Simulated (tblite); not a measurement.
# Geometry relaxation of C52H20 (part 1 of 3)

The run: geometry relaxation of C52H20. Method and program: GFN2-xTB geometry optimisation, gas phase (tblite 0.8.0).

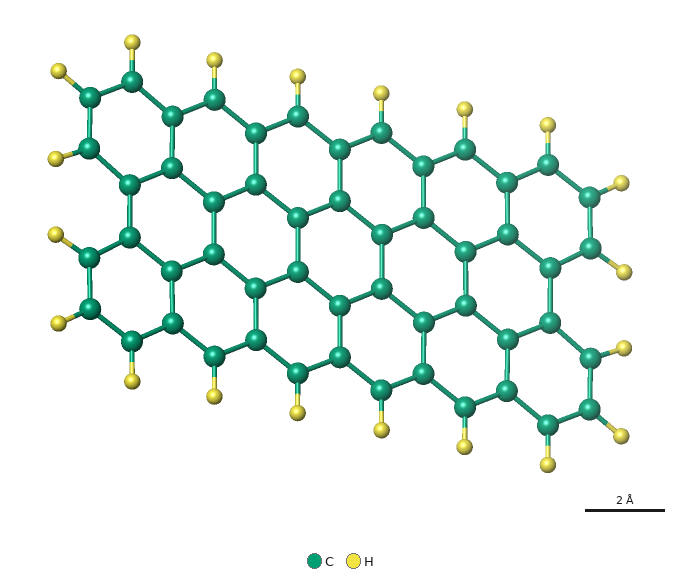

Figure 1. The structure as given in the input (ball-and-stick view, seen at a tilt).

Input:
```
{"job": {"kind": "relax", "xc": "GFN2-xTB", "basis": "xTB"}, "charge": 0, "multiplicity": 1}
C      7.386600     2.676700     0.273800
C      6.181900     3.379600     0.254100
C      4.974300     2.687900     0.217600
C      3.768000     3.414200     0.196500
C      2.532700     2.756800     0.162000
C      1.328300     3.485200     0.142200
C      0.086000     2.843400     0.097300
C     -1.113500     3.567800     0.088200
C     -2.359300     2.914300     0.042100
C     -3.562200     3.642200     0.030300
C     -4.806900     2.998600    -0.017500
C     -5.987100     3.749300    -0.028300
C     -7.224000     3.120300    -0.066900
C     -7.289700     1.726500    -0.106000
C     -6.134300     0.933400    -0.091900
C     -6.177300    -0.564500    -0.118700
C     -7.379200    -1.292200    -0.169100
C     -7.390100    -2.691800    -0.201000
C     -6.192300    -3.390200    -0.183200
C     -4.967600    -2.710400    -0.138700
C     -3.766600    -3.423100    -0.125600
C     -2.527800    -2.770500    -0.083100
C     -1.318200    -3.488600    -0.062300
C     -0.083100    -2.846200    -0.026100
C      1.127900    -3.555700    -0.009500
C      2.363500    -2.903600     0.036400
C      3.565500    -3.624000     0.047000
C      4.804100    -2.978100     0.093000
C      5.979500    -3.735700     0.102300
C      7.215100    -3.108900     0.151200
C      7.286500    -1.716600     0.178100
C      6.123800    -0.897100     0.168600
C      6.166200     0.535700     0.198100
C      7.372000     1.283300     0.249000
C      4.953200     1.271300     0.182700
C      3.707200     0.600600     0.138400
C      2.501200     1.350500     0.123700
C      1.250100     0.703800     0.080800
C      0.043400     1.433100     0.069500
C     -1.211100     0.779000     0.026200
C     -2.412700     1.507700     0.015000
C     -3.659200     0.843100    -0.029800
C     -4.866700     1.585700    -0.050900
C     -3.705400    -0.631600    -0.067900
C     -4.958800    -1.293000    -0.108400
C     -2.497800    -1.363600    -0.055600
C     -1.246800    -0.703000    -0.008100
C     -0.041300    -1.434500     0.008500
C      1.208000    -0.773300     0.051100
C      2.421400    -1.495000     0.067200
C      3.664700    -0.823300     0.113200
C      4.876500    -1.558100     0.123300
H      8.326300     3.213900     0.309900
H      6.207700     4.462600     0.281900
H      3.797400     4.497200     0.228100
H      1.366400     4.576800     0.169500
H     -1.077100     4.647600     0.108800
H     -3.519000     4.738600     0.052100
H     -5.950800     4.837600    -0.000300
H     -8.134100     3.712200    -0.082600
H     -8.287200     1.288000    -0.135500
H     -8.339900    -0.796700    -0.184700
H     -8.332600    -3.223400    -0.233600
H     -6.221300    -4.475600    -0.208500
H     -3.784100    -4.511900    -0.149000
H     -1.356200    -4.579600    -0.091500
H      1.102100    -4.643500    -0.035500
H      3.532000    -4.716000     0.029500
H      5.937800    -4.828100     0.075300
H      8.123600    -3.703200     0.163400
H      8.276600    -1.286400     0.216100
H      8.335900     0.788300     0.261100
```

The first line tells a small driver script what to run in tblite; the rest is the geometry in Å.

Run on 4 CPU threads, shared host.

Run as:
```bash
OMP_NUM_THREADS=4 python <driver script> task.json out
```

Log:
```
step      E/eV     max force
  0   -3313.38853    2.054
  1   -3313.76247    0.589
  2   -3313.79620    0.224
  3   -3313.80919    0.204
  4   -3313.82237    0.155
  5   -3313.83219    0.156
  6   -3313.84438    0.137
  7   -3313.85028    0.103
  8   -3313.85378    0.096
  9   -3313.85663    0.119
 10   -3313.85934    0.092
 11   -3313.86107    0.060
 12   -3313.86218    0.042
 13   -3313.86312    0.047
 14   -3313.86394    0.043
 15   -3313.86447    0.037
 16   -3313.86478    0.033
 17   -3313.86500    0.027
 18   -3313.86515    0.018
```

Trajectory as extended XYZ (Å, eV, eV/Å), 11 of the 19 frames kept, from step=0 to step=18:
```
72
Properties=species:S:1:pos:R:3:forces:R:3 step=0 energy=-3313.38853
C     7.3866    2.6767    0.2738   -0.9540   0.1590  -0.0160
C     6.1819    3.3796    0.2541    1.6290  -0.1870   0.0950
C     4.9743    2.6879    0.2176   -0.7950   0.6560  -0.0940
C     3.7680    3.4142    0.1965    0.0890  -0.3350   0.0910
C     2.5327    2.7568    0.1620   -0.0060   1.3320  -0.0710
C     1.3283    3.4852    0.1422    0.1450   0.1590   0.0370
C     0.0860    2.8434    0.0973    0.0140   1.0740   0.0590
C    -1.1135    3.5678    0.0882   -0.1600  -0.2560  -0.0470
C    -2.3593    2.9143    0.0421   -0.0740   1.4080   0.0670
C    -3.5622    3.6422    0.0303    0.2000   0.1600  -0.0240
C    -4.8069    2.9986   -0.0175    0.5940   0.5870   0.0370
C    -5.9871    3.7493   -0.0283   -1.3140   0.1610  -0.0040
C    -7.2240    3.1203   -0.0669    0.7960   0.2370  -0.0550
C    -7.2897    1.7265   -0.1060    0.0720  -0.3480   0.0470
C    -6.1343    0.9334   -0.0919   -0.3550  -0.8100  -0.0290
C    -6.1773   -0.5645   -0.1187   -0.5930   0.7390  -0.0650
C    -7.3792   -1.2922   -0.1691    0.4470   0.1810   0.0270
C    -7.3901   -2.6918   -0.2010    0.8070   0.0130   0.0500
C    -6.1923   -3.3902   -0.1832   -1.2220  -0.0120  -0.0430
C    -4.9676   -2.7104   -0.1387    0.1580  -0.4490  -0.0150
C    -3.7666   -3.4231   -0.1256    0.2160  -0.1220   0.0000
C    -2.5278   -2.7705   -0.0831    0.0430  -1.1550  -0.0040
C    -1.3182   -3.4886   -0.0623   -0.3490  -0.3520  -0.0860
C    -0.0831   -2.8462   -0.0261    0.2570  -0.8700   0.0440
C     1.1279   -3.5557   -0.0095   -0.2160  -0.1920  -0.0180
C     2.3635   -2.9036    0.0364    0.2080  -1.0390  -0.0360
C     3.5655   -3.6240    0.0470   -0.1470  -0.1640   0.0350
C     4.8041   -2.9781    0.0930   -0.2950  -0.3750  -0.0490
C     5.9795   -3.7357    0.1023    1.1370  -0.2920   0.0440
C     7.2151   -3.1089    0.1512   -0.6430  -0.0340  -0.0470
C     7.2865   -1.7166    0.1781   -0.5760   0.3910   0.0380
C     6.1238   -0.8971    0.1686    1.1120  -1.1890  -0.0250
C     6.1662    0.5357    0.1981    0.9360   1.1670   0.0750
C     7.3720    1.2833    0.2490   -0.4410  -0.3650  -0.0620
C     4.9532    1.2713    0.1827   -0.0780  -0.5000   0.0120
C     3.7072    0.6006    0.1384   -0.3030   0.2150   0.0130
C     2.5012    1.3505    0.1237    0.0760  -1.1230   0.0160
C     1.2501    0.7038    0.0808   -0.1530  -1.8970  -0.0280
C     0.0434    1.4331    0.0695   -0.2340  -1.0690  -0.0480
C    -1.2111    0.7790    0.0262    0.5020  -1.9910  -0.0260
C    -2.4127    1.5077    0.0150   -0.2930  -1.0900  -0.0560
C    -3.6592    0.8431   -0.0298   -0.1100  -1.2890  -0.0870
C    -4.8667    1.5857   -0.0509   -0.1010  -0.9110   0.0350
C    -3.7054   -0.6316   -0.0679    0.0590   1.4730   0.0690
C    -4.9588   -1.2930   -0.1084    0.2870   0.6990   0.0250
C    -2.4978   -1.3636   -0.0556    0.0020   1.1900   0.0490
C    -1.2468   -0.7030   -0.0081    0.0080   1.8170   0.0480
C    -0.0413   -1.4345    0.0085    0.0710   1.1450  -0.0110
C     1.2080   -0.7733    0.0511   -0.0270   1.7360   0.0390
C     2.4214   -1.4950    0.0672   -0.1720   1.0080   0.0220
C     3.6647   -0.8233    0.1132   -0.0540   0.0010  -0.0530
C     4.8765   -1.5581    0.1233   -0.3870   0.2340   0.0270
H     8.3263    3.2139    0.3099   -0.1020  -0.1210  -0.0100
H     6.2077    4.4626    0.2819   -0.1490  -0.1340  -0.0240
H     3.7974    4.4972    0.2281    0.0160  -0.1500  -0.0210
H     1.3664    4.5768    0.1695   -0.0020  -0.3970  -0.0160
H    -1.0771    4.6476    0.1088   -0.0380  -0.0290   0.0040
H    -3.5190    4.7386    0.0521   -0.0590  -0.5430  -0.0050
H    -5.9508    4.8376   -0.0003    0.1250  -0.2980  -0.0080
H    -8.1341    3.7122   -0.0826    0.1680  -0.1640   0.0240
H    -8.2872    1.2880   -0.1355    0.4060  -0.0330   0.0000
H    -8.3399   -0.7967   -0.1847    0.1530   0.1030   0.0090
H    -8.3326   -3.2234   -0.2336    0.1040   0.0840  -0.0080
H    -6.2213   -4.4756   -0.2085    0.1530   0.1820   0.0120
H    -3.7841   -4.5119   -0.1490   -0.0540   0.2850   0.0080
H    -1.3562   -4.5796   -0.0915    0.0290   0.3540   0.0270
H     1.1021   -4.6435   -0.0355    0.0180   0.2540   0.0090
H     3.5320   -4.7160    0.0295    0.0340   0.3950  -0.0080
H     5.9378   -4.8281    0.0753   -0.1110   0.4330   0.0130
H     8.1236   -3.7032    0.1634   -0.1510   0.1740  -0.0040
H     8.2766   -1.2864    0.2161   -0.1300   0.1550  -0.0090
H     8.3359    0.7883    0.2611   -0.2240  -0.0770   0.0050
72
Properties=species:S:1:pos:R:3:forces:R:3 step=2 energy=-3313.79620
C     7.3774    2.6773    0.2737   -0.0920  -0.0400   0.0030
C     6.2028    3.3789    0.2561    0.1060  -0.0930   0.0340
C     4.9663    2.6964    0.2155    0.0420   0.1020  -0.0390
C     3.7698    3.4133    0.1989   -0.0460  -0.1130   0.0430
C     2.5302    2.7709    0.1598    0.0070  -0.0310  -0.0540
C     1.3304    3.4906    0.1430   -0.0830  -0.1060   0.0100
C     0.0862    2.8536    0.0985   -0.0020  -0.1330   0.0190
C    -1.1156    3.5679    0.0872   -0.0050  -0.1230  -0.0210
C    -2.3607    2.9280    0.0432   -0.0260  -0.1460   0.0130
C    -3.5603    3.6477    0.0296   -0.0160  -0.2070  -0.0210
C    -4.8007    3.0046   -0.0169   -0.0460  -0.0980   0.0100
C    -6.0021    3.7535   -0.0280   -0.0630  -0.1720   0.0030
C    -7.2162    3.1197   -0.0687    0.1860  -0.1160  -0.0430
C    -7.2852    1.7199   -0.1048    0.0190  -0.0480   0.0280
C    -6.1428    0.9198   -0.0925    0.0580  -0.0790   0.0010
C    -6.1865   -0.5527   -0.1203    0.0910   0.0420  -0.0370
C    -7.3708   -1.2868   -0.1685    0.0250   0.0620   0.0050
C    -7.3818   -2.6884   -0.2000    0.1300   0.1380   0.0250
C    -6.2078   -3.3925   -0.1839   -0.0620   0.1460  -0.0050
C    -4.9669   -2.7147   -0.1390   -0.0500   0.1160  -0.0040
C    -3.7654   -3.4268   -0.1257    0.0160   0.1690   0.0030
C    -2.5257   -2.7814   -0.0829   -0.0400   0.1550   0.0100
C    -1.3224   -3.4960   -0.0643    0.0310   0.1360  -0.0390
C    -0.0806   -2.8539   -0.0248    0.0020   0.1480   0.0310
C     1.1250   -3.5613   -0.0098   -0.0530   0.0990   0.0000
C     2.3649   -2.9146    0.0357   -0.0010   0.0300  -0.0090
C     3.5649   -3.6286    0.0479   -0.0270   0.0910   0.0240
C     4.8014   -2.9849    0.0920    0.0590  -0.0980  -0.0150
C     5.9959   -3.7404    0.1031    0.0380   0.0520   0.0130
C     7.2074   -3.1093    0.1503   -0.0160   0.0680  -0.0140
C     7.2801   -1.7112    0.1791    0.0320  -0.0510   0.0250
C     6.1413   -0.9126    0.1682   -0.0330   0.0260  -0.0060
C     6.1829    0.5501    0.1995   -0.0580  -0.0570   0.0090
C     7.3666    1.2779    0.2477    0.0600   0.0310  -0.0240
C     4.9512    1.2684    0.1832    0.0930   0.0290   0.0140
C     3.7032    0.6037    0.1388   -0.0360   0.0860   0.0140
C     2.4993    1.3368    0.1243   -0.0930  -0.0060   0.0170
C     1.2464    0.6758    0.0805   -0.0130   0.0690   0.0120
C     0.0419    1.4153    0.0686   -0.0170  -0.0830  -0.0100
C    -1.2050    0.7497    0.0258   -0.0030   0.0590  -0.0010
C    -2.4157    1.4902    0.0139    0.0260  -0.0860  -0.0210
C    -3.6614    0.8247   -0.0316   -0.0280   0.0840  -0.0290
C    -4.8690    1.5712   -0.0498   -0.1030  -0.0750   0.0280
C    -3.7041   -0.6095   -0.0665   -0.0170  -0.0020   0.0200
C    -4.9546   -1.2804   -0.1079   -0.0240   0.0990  -0.0010
C    -2.4976   -1.3440   -0.0545    0.0390   0.0810   0.0280
C    -1.2461   -0.6768   -0.0074   -0.0130  -0.0370   0.0020
C    -0.0399   -1.4148    0.0081   -0.0320   0.0650  -0.0170
C     1.2054   -0.7475    0.0517   -0.0210  -0.0780   0.0000
C     2.4178   -1.4817    0.0675   -0.1140   0.0110  -0.0060
C     3.6621   -0.8228    0.1119    0.0000  -0.0390  -0.0280
C     4.8711   -1.5582    0.1239    0.0310  -0.0490   0.0070
H     8.3212    3.2091    0.3096   -0.0740  -0.1300  -0.0080
H     6.2051    4.4590    0.2813   -0.0280  -0.0140  -0.0120
H     3.7981    4.4929    0.2275    0.0280   0.0100  -0.0100
H     1.3664    4.5696    0.1692    0.0050   0.0300  -0.0040
H    -1.0781    4.6464    0.1089   -0.0300   0.0520   0.0040
H    -3.5206    4.7279    0.0520   -0.0410  -0.0250   0.0020
H    -5.9485    4.8319   -0.0004    0.0440  -0.0010  -0.0020
H    -8.1285    3.7069   -0.0820    0.1000  -0.1630   0.0140
H    -8.2781    1.2867   -0.1355    0.2040  -0.0810  -0.0020
H    -8.3348   -0.7948   -0.1845    0.1570   0.0710   0.0090
H    -8.3275   -3.2194   -0.2337    0.1130   0.1530  -0.0010
H    -6.2182   -4.4719   -0.2082    0.0540  -0.0160   0.0030
H    -3.7856   -4.5067   -0.1488   -0.0560  -0.0110   0.0010
H    -1.3557   -4.5742   -0.0909    0.0050  -0.0570   0.0100
H     1.1022   -4.6395   -0.0353   -0.0140  -0.0700   0.0010
H     3.5329   -4.7086    0.0292    0.0150  -0.0040  -0.0120
H     5.9357   -4.8198    0.0756   -0.0280   0.0490   0.0070
H     8.1186   -3.6974    0.1633   -0.0740   0.1510  -0.0040
H     8.2715   -1.2829    0.2158   -0.1120   0.1250  -0.0060
H     8.3294    0.7865    0.2612   -0.1270  -0.0950   0.0020
72
Properties=species:S:1:pos:R:3:forces:R:3 step=4 energy=-3313.82237
C     7.3762    2.6731    0.2740   -0.0880  -0.0190  -0.0010
C     6.2054    3.3775    0.2582    0.0060  -0.0130   0.0010
C     4.9693    2.7000    0.2132   -0.0740  -0.0520   0.0110
C     3.7683    3.4105    0.2015   -0.0040  -0.0190  -0.0100
C     2.5283    2.7685    0.1566    0.0080   0.0560   0.0080
C     1.3272    3.4872    0.1437   -0.0150  -0.0300  -0.0030
C     0.0852    2.8460    0.0996   -0.0420   0.0710   0.0030
C    -1.1164    3.5632    0.0861   -0.0240  -0.0520   0.0030
C    -2.3613    2.9195    0.0440   -0.0050   0.0590  -0.0100
C    -3.5618    3.6390    0.0284    0.0140  -0.0920   0.0010
C    -4.8035    2.9981   -0.0163    0.0480  -0.0380   0.0120
C    -6.0013    3.7484   -0.0277    0.0050  -0.0470  -0.0050
C    -7.2108    3.1112   -0.0714    0.1010  -0.0180   0.0030
C    -7.2806    1.7153   -0.1031    0.0320  -0.0600  -0.0020
C    -6.1422    0.9150   -0.0924    0.1120   0.0090   0.0080
C    -6.1834   -0.5498   -0.1226    0.0700   0.0020  -0.0060
C    -7.3664   -1.2814   -0.1681    0.0370   0.0450  -0.0030
C    -7.3779   -2.6792   -0.1985    0.1040   0.0140   0.0060
C    -6.2083   -3.3878   -0.1842    0.0370   0.0680   0.0020
C    -4.9694   -2.7078   -0.1392    0.0630   0.0240   0.0020
C    -3.7663   -3.4197   -0.1256    0.0110   0.0640   0.0030
C    -2.5261   -2.7728   -0.0823   -0.0260  -0.0590  -0.0020
C    -1.3219   -3.4906   -0.0667   -0.0420   0.0450  -0.0060
C    -0.0811   -2.8459   -0.0231   -0.0120  -0.0800  -0.0110
C     1.1227   -3.5586   -0.0099   -0.0190   0.0150   0.0050
C     2.3635   -2.9124    0.0352   -0.0010  -0.0430   0.0000
C     3.5642   -3.6262    0.0493   -0.0250   0.0060  -0.0010
C     4.8040   -2.9890    0.0912   -0.0660   0.0880   0.0070
C     5.9981   -3.7391    0.1038   -0.0150   0.0110  -0.0020
C     7.2069   -3.1054    0.1495   -0.0450   0.0400   0.0010
C     7.2802   -1.7116    0.1806   -0.0750   0.1090   0.0030
C     6.1410   -0.9129    0.1679   -0.0900  -0.0160   0.0090
C     6.1832    0.5484    0.2001   -0.1110   0.0150  -0.0060
C     7.3667    1.2775    0.2461   -0.0700  -0.0990  -0.0080
C     4.9538    1.2713    0.1839   -0.0420  -0.0640  -0.0070
C     3.7022    0.6069    0.1396    0.0210  -0.0430   0.0050
C     2.4948    1.3367    0.1254    0.0880  -0.0510  -0.0030
C     1.2448    0.6753    0.0812    0.0120  -0.0220   0.0050
C     0.0413    1.4101    0.0680   -0.0400   0.0320   0.0060
C    -1.2052    0.7489    0.0256   -0.0120  -0.0180  -0.0110
C    -2.4150    1.4848    0.0125   -0.0530   0.0090  -0.0090
C    -3.6633    0.8264   -0.0334    0.0080  -0.0330   0.0010
C    -4.8732    1.5668   -0.0481    0.0610  -0.0060   0.0030
C    -3.7043   -0.6066   -0.0653   -0.0020   0.0290   0.0040
C    -4.9546   -1.2746   -0.1080    0.0450  -0.0180  -0.0070
C    -2.4968   -1.3380   -0.0528   -0.0430   0.0080   0.0140
C    -1.2464   -0.6753   -0.0072   -0.0220   0.0290   0.0010
C    -0.0415   -1.4098    0.0071   -0.0110  -0.0290   0.0040
C     1.2032   -0.7476    0.0518    0.0210   0.0220  -0.0010
C     2.4133   -1.4808    0.0671    0.0780   0.0330  -0.0070
C     3.6610   -0.8235    0.1102    0.0220   0.0260   0.0020
C     4.8719   -1.5615    0.1242   -0.0530   0.0660  -0.0120
H     8.3163    3.2008    0.3091    0.0860  -0.0350   0.0010
H     6.2036    4.4569    0.2805    0.0140   0.0220  -0.0010
H     3.7996    4.4915    0.2269   -0.0040  -0.0260  -0.0020
H     1.3664    4.5690    0.1689   -0.0280  -0.0680  -0.0040
H    -1.0801    4.6469    0.1090   -0.0300  -0.1280  -0.0030
H    -3.5233    4.7230    0.0520   -0.0340  -0.1440  -0.0040
H    -5.9459    4.8290   -0.0007    0.0260  -0.0780  -0.0050
H    -8.1212    3.6959   -0.0811    0.0020  -0.1070   0.0000
H    -8.2666    1.2809   -0.1357    0.0140  -0.1310  -0.0030
H    -8.3258   -0.7896   -0.1839    0.0280   0.1280   0.0070
H    -8.3199   -3.2093   -0.2337   -0.0140   0.1030   0.0010
H    -6.2149   -4.4703   -0.2080    0.0290   0.0940   0.0030
H    -3.7891   -4.5044   -0.1487   -0.0330   0.1520   0.0020
H    -1.3553   -4.5747   -0.0902    0.0070   0.1420   0.0050
H     1.1012   -4.6413   -0.0352   -0.0340   0.0840   0.0040
H     3.5337   -4.7071    0.0285   -0.0090   0.0150  -0.0060
H     5.9340   -4.8161    0.0761    0.0080  -0.0320   0.0060
H     8.1144   -3.6882    0.1630    0.0910   0.0290  -0.0040
H     8.2648   -1.2748    0.2155   -0.0030   0.1130   0.0020
H     8.3222    0.7802    0.2613    0.0070  -0.1080  -0.0030
```

The GFN2-xTB geometry optimisation behind this (72 atoms in its input) needed 1.5 s of wall time on 4 threads of Arm Neoverse V1, with a peak memory of 0.18 GiB. The machine was shared with other jobs, which can slow a run.
